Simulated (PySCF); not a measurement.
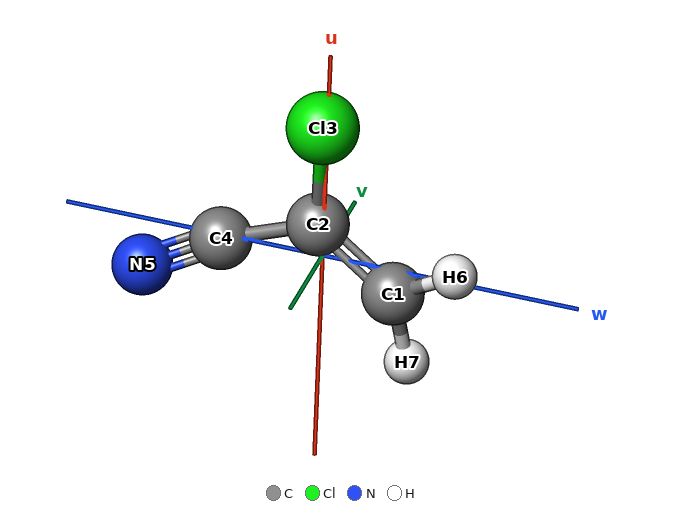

The lines u, v and w are the principal axes of the static dipole polarisability. Geometry: a frame of a GFN2-xTB molecular-dynamics simulation, not a minimum. Method: PBE0/def2-SVPD (PySCF 2.14.0).

> Along which axis is the molecule most polarisable, and along which least?

Most along w, least along v.

> Give the three principal values.

u 59.2, v 35.9, w 67.1 bohr³; mean 54.1, anisotropy 28.2 bohr³.

Cost: the TDDFT PBE0/def2-SVPD run behind this (7 atoms in its input) took 15 s on one thread (processor not recorded).
